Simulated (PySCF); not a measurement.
```tsv
atom	x (Å)	y (Å)	z (Å)
C	0.2773	2.6839	-1.0750
Si	-0.2750	1.5739	0.3737
C	0.8835	0.1197	0.3094
C	1.6039	-0.8463	0.2246
C	2.4071	-2.0467	0.1651
N	3.6380	-1.8403	-0.3709
O	2.0186	-3.1282	0.5489
Si	-2.4631	0.7973	0.1842
Si	-2.7579	-1.5000	0.1533
H	0.1562	2.1705	-2.0251
H	1.3212	2.9732	-0.9902
H	-0.3155	3.5930	-1.1159
H	0.0874	2.2588	1.6285
H	3.9383	-0.9308	-0.6724
H	4.2723	-2.6181	-0.4445
H	-3.2329	1.4172	1.2788
H	-3.0522	1.4236	-1.0158
H	-1.4822	-2.2015	0.2621
H	-3.6200	-1.9455	1.2513
H	-3.4105	-1.9431	-1.0828
```

Geometry: GFN2-xTB.

Level of theory: PBE0/pcSseg-1, SCF density, gas phase, non-relativistic (PySCF 2.14.0).

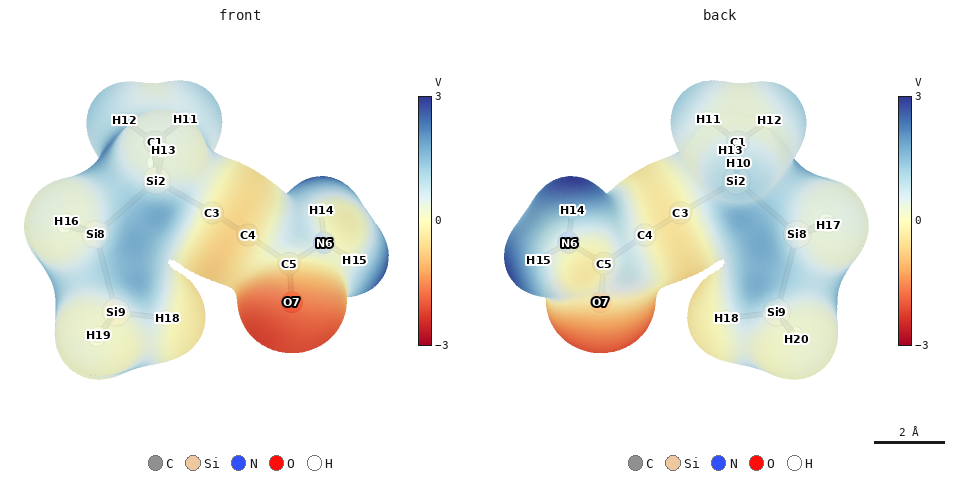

C$_{4}$H$_{11}$NOSi$_{3}$. The electrostatic potential painted on the density surface at 0.004 e/bohr³, seen from the front and from behind; the colour scale runs from red (negative) to blue (positive).

### Describe the electrostatic potential map.

The most negative region (about −2.2 V) lies over O7, the most positive (about +2.8 V) over H14 and H15. O7 is a likely acceptor of a hydrogen bond.

Cost: the PBE0/pcSseg-1 NMR shielding run behind this (20 atoms in its input) took 71 s (wall time) on one thread of Arm Neoverse V1, with a peak memory of 1.1 GiB. The host was shared, so the time is rough.
